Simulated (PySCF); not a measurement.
# C₆H₈N₂S: runs on many settings, part 2 of 2

PySCF 2.14.0. Atoms count from 0. Earlier steps stand in the parts before.

## (6) Indirect couplings: revPBE/3-21G

The job: settings as JSON, then the geometry in Å.

```
{"job": {"kind": "j", "xc": "revPBE", "basis": "3-21G", "scf": {"aux": "sto-3g", "max_cycle": 82}}, "charge": 0, "multiplicity": 1}
C     -1.518426     0.955690    -0.661333
C     -1.230779    -0.502131    -0.424446
C     -1.221563    -1.054226     0.959622
C      0.079195    -0.949022     0.201130
C      1.093995     0.017381     0.616015
C      2.479629    -0.079136     0.321951
N      3.185160     0.912287     0.804619
S      2.192359     1.927590     1.592293
N      0.823203     1.098738     1.324160
H     -1.082633     1.558455     0.131290
H     -2.593762     1.125445    -0.678127
H     -1.104430     1.277645    -1.616001
H     -1.600816    -1.154012    -1.208204
H     -1.354667    -0.356568     1.771861
H     -1.622433    -2.039460     1.143289
H      0.508557    -1.865670    -0.186674
H      2.960413    -0.860977    -0.236755
```

Level: revPBE/3-21G indirect spin-spin coupling, non-relativistic, gas phase.

What it wrote:

```text
final grid: 143960 points
cycle   1  E = -744.6540982095  dE =  6.491e-01  |g| = 3.040e-01  |ddm| = 5.132e+00
cycle   2  E = -744.6781998918  dE = -2.410e-02  |g| = 2.042e-01  |ddm| = 1.348e+00
cycle   3  E = -744.6876103074  dE = -9.410e-03  |g| = 1.087e-01  |ddm| = 4.905e-01
cycle   4  E = -744.6906007117  dE = -2.990e-03  |g| = 3.528e-02  |ddm| = 1.678e-01
cycle   5  E = -744.6908457197  dE = -2.450e-04  |g| = 1.960e-02  |ddm| = 7.236e-02
cycle   6  E = -744.6909366756  dE = -9.096e-05  |g| = 7.701e-03  |ddm| = 3.165e-02
cycle   7  E = -744.6909518226  dE = -1.515e-05  |g| = 1.846e-03  |ddm| = 1.032e-02
cycle   8  E = -744.6909525860  dE = -7.633e-07  |g| = 6.998e-04  |ddm| = 3.243e-03
cycle   9  E = -744.6909527212  dE = -1.352e-07  |g| = 2.560e-04  |ddm| = 1.411e-03
cycle  10  E = -744.6909527372  dE = -1.606e-08  |g| = 8.156e-05  |ddm| = 3.965e-04
cycle  11  E = -744.6909527390  dE = -1.755e-09  |g| = 1.597e-05  |ddm| = 1.318e-04
cycle  12  E = -744.6909527391  dE = -6.867e-11  |g| = 5.643e-06  |ddm| = 3.735e-05
converged SCF energy = -744.6909527391

Indirect spin-spin couplings (Hz)
  i      j    bonds     total        FC       PSO       DSO        SD
  0 C    9 H    1    115.092   113.995     0.215     0.883         -
  0 C   10 H    1    110.328   109.188     0.371     0.769         -
  0 C   11 H    1    109.355   108.194     0.364     0.796         -
  0 C   12 H    2     -1.416    -1.332     0.085    -0.170         -
  0 C   13 H    3      2.322     2.236    -0.012     0.098         -
  0 C   14 H    3      1.255     1.476     0.165    -0.385         -
  0 C   15 H    3      0.808     0.994     0.176    -0.362         -
  1 C    9 H    2      0.224     0.226    -0.032     0.030         -
  1 C   10 H    2      0.415     0.367     0.077    -0.029         -
  1 C   11 H    2     -0.986    -1.016     0.047    -0.017         -
  1 C   12 H    1    115.365   113.613     0.600     1.152         -
  1 C   13 H    2     -0.206    -0.143     0.094    -0.158         -
  1 C   14 H    2     -2.247    -2.158     0.141    -0.230         -
  1 C   15 H    2     -2.467    -2.580     0.219    -0.106         -
  1 C   16 H    4     -0.286    -0.212     0.050    -0.124         -
  2 C    9 H    3      0.656     0.566    -0.031     0.121         -
  2 C   10 H    3      0.643     0.717     0.026    -0.100         -
  2 C   11 H    3      6.451     6.708     0.148    -0.404         -
  2 C   12 H    2     -2.520    -2.446     0.147    -0.222         -
  2 C   13 H    1    130.980   129.665     0.294     1.021         -
  2 C   14 H    1    127.973   126.697     0.358     0.918         -
  2 C   15 H    2     -2.162    -2.166     0.194    -0.189         -
  2 C   16 H    4     -0.301    -0.185     0.089    -0.205         -
  3 C    9 H    3      0.470     0.355    -0.034     0.148         -
  3 C   10 H    3      6.559     6.792     0.126    -0.359         -
  3 C   11 H    3      0.964     1.010     0.012    -0.058         -
  3 C   12 H    2     -3.037    -3.141     0.185    -0.080         -
  3 C   13 H    2     -2.032    -2.031     0.095    -0.096         -
  3 C   14 H    2     -2.291    -2.278     0.151    -0.164         -
  3 C   15 H    1    121.016   119.195     0.554     1.267         -
  3 C   16 H    3     -0.212    -0.293    -0.039     0.119         -
  4 C    9 H    4      0.196    -0.023    -0.200     0.419         -
  4 C   10 H    4     -0.430    -0.305     0.076    -0.202         -
  4 C   11 H    4      0.339     0.231    -0.030     0.139         -
  4 C   12 H    3      1.679     1.814     0.107    -0.242         -
  4 C   13 H    3      2.417     2.351    -0.181     0.247         -
  4 C   14 H    3      0.768     0.914     0.097    -0.244         -
  4 C   15 H    2      0.107     0.177    -0.210     0.140         -
  4 C   16 H    2      7.575     8.164    -0.452    -0.136         -
  5 C   13 H    4     -0.254    -0.155     0.083    -0.182         -
  5 C   15 H    3      1.083     0.990    -0.171     0.264         -
  5 C   16 H    1    137.520   136.300     0.045     1.176         -
  6 N   16 H    2     -9.979   -10.779     0.698     0.102         -
  7 S   15 H    4     -0.264    -0.087    -0.082    -0.095         -
  7 S   16 H    3      3.269     3.522    -0.089    -0.165         -
  8 N    9 H    5     -0.235     0.071     0.032    -0.338         -
  8 N   10 H    5     -0.167    -0.155    -0.038     0.026         -
  8 N   12 H    4     -0.276    -0.361    -0.023     0.107         -
  8 N   15 H    3     -2.038    -2.234     0.051     0.146         -
  8 N   16 H    3      0.507     0.167     0.138     0.202         -
  9 H   10 H    2    -16.284   -15.012     0.644    -1.917         -
  9 H   11 H    2    -15.684   -14.464     0.597    -1.817         -
  9 H   12 H    3     12.484    14.115     0.882    -2.513         -
  9 H   13 H    4      0.824    -0.197    -0.738     1.759         -
  9 H   14 H    4     -1.204    -0.310     0.569    -1.463         -
  9 H   15 H    4     -1.225    -0.328     0.640    -1.537         -
  9 H   16 H    6     -0.509     0.004     0.309    -0.822         -
 10 H   11 H    2    -13.261   -11.905     0.828    -2.185         -
 10 H   12 H    3      1.322     1.688     0.124    -0.490         -
 10 H   13 H    4      0.205     0.264    -0.064     0.005         -
 10 H   14 H    4     -0.882    -0.262     0.332    -0.952         -
 10 H   16 H    6     -0.572     0.000     0.399    -0.971         -
 11 H   12 H    3      2.263     2.528     0.038    -0.304         -
 11 H   13 H    4     -1.673    -0.826     0.557    -1.405         -
 11 H   14 H    4      0.920     1.920     0.710    -1.710         -
 11 H   15 H    4     -0.802    -0.260     0.333    -0.875         -
 11 H   16 H    6     -0.172    -0.003     0.094    -0.263         -
 12 H   13 H    3      5.580     7.173     0.965    -2.558         -
 12 H   14 H    3      7.737     7.869     0.057    -0.189         -
 12 H   15 H    3      9.424     9.221    -0.082     0.285         -
 12 H   16 H    5     -0.249    -0.022     0.189    -0.416         -
 13 H   14 H    2    -10.301    -8.756     0.925    -2.470         -
 13 H   15 H    3      3.549     5.019     0.938    -2.408         -
 13 H   16 H    5     -0.602     0.024     0.420    -1.046         -
 14 H   15 H    3      6.928     6.951     0.028    -0.051         -
 14 H   16 H    5     -0.406    -0.030     0.296    -0.672         -
 15 H   16 H    4      0.896    -0.021    -0.564     1.481         -
```

It took 7.3 s on 1 thread of Intel Xeon 6975P-C, shared host; peak memory 0.49 GiB.

It converged, yet the result is unsound: the fitting basis sto-3g is not made for Coulomb and exchange fitting here.

## (7) Side by side: electronic excitations

Excitations and ground-state properties, with basis size and wall time:

| run | lowest singlet (eV) | brightest (eV) | f | gap (eV) | α (Å³) | μ (D) | functions | time |
| --- | --- | --- | --- | --- | --- | --- | --- | --- |
| PW91/pcSseg-0 | 4.51 | 7.10 | 0.188 | 4.07 | 11.63 | 2.12 | 101 | 21 s |
| B3LYP/pcSseg-1 | 5.01 | 5.27 | 0.195 | 5.47 | 12.97 | 2.01 | 200 | 26 s |
| PW91/def2-SVPD | 4.54 | 4.54 | 0.084 | 3.89 | 14.93 | 2.15 | 251 | 51 s |

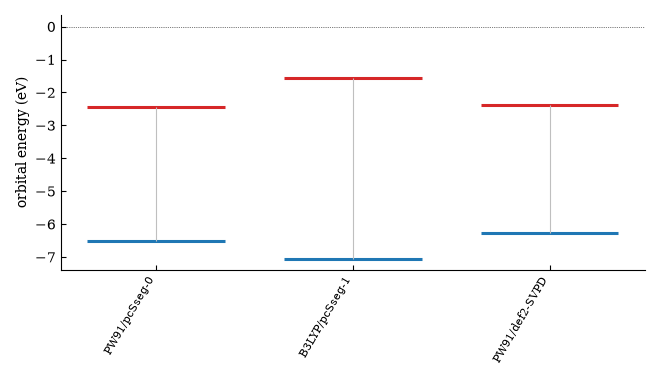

HOMO (blue) and LUMO (red) run by run.

## (8) Results

What follows sums up all 2 parts.

| quantity | value |
| --- | --- |
| largest coupling of the table (PBE0/def2-SVPD) | 1J(C,H) C5–H16, 237.3 Hz |
| lowest singlet (PW91/pcSseg-0) | 4.51 eV (275 nm), f = 0.003 |
| brightest single state of those computed | state 12, 7.10 eV, f = 0.188 |
| surface potential, least and greatest | -1.76 V and 1.28 V |
| range of the lowest singlet | 4.51 to 5.01 eV |
| property runs in this session | 5, of which 0 failed and 1 gave unsound results |

In words: Single values in the summary come from the first run of each kind that ended normally (PBE0/def2-SVPD; PW91/pcSseg-0), which need not be the best level. In the run at PBE0/def2-SVPD, the largest coupling of the table is C5–H16, 237.3 Hz, of which the Fermi-contact term gives 236.6 Hz. Couplings across rotatable bonds belong to this one conformer; where others are populated, the observed values are averages. The first singlet state (HOMO→LUMO 0.83, HOMO−1→LUMO 0.15) lies at 4.51 eV and is weak; of the 25 states computed, the strongest absorption comes from state 12 at 7.10 eV. States above −ε(HOMO) lie where TDDFT describes them poorly and they hang on the basis; the brightest is among them. The basis of PW91/pcSseg-0 has no diffuse functions, so Rydberg states are missing and the high states are unreliable. By nearest atom (PW91/pcSseg-0), the HOMO sits on N6, N8 about 33 % each; S7 8 % and the LUMO on N6, N8 about 27 % each; S7 20 %. The lowest singlet runs from 4.51 eV (PW91/pcSseg-0) to 5.01 eV (B3LYP/pcSseg-1), while the orbital gap spans 3.89 to 5.47 eV. The lowest state need not be the same one in every run. The runs solved for a few states only, so the brightest column depends on that window. Couplings from bases without tight functions are rough.
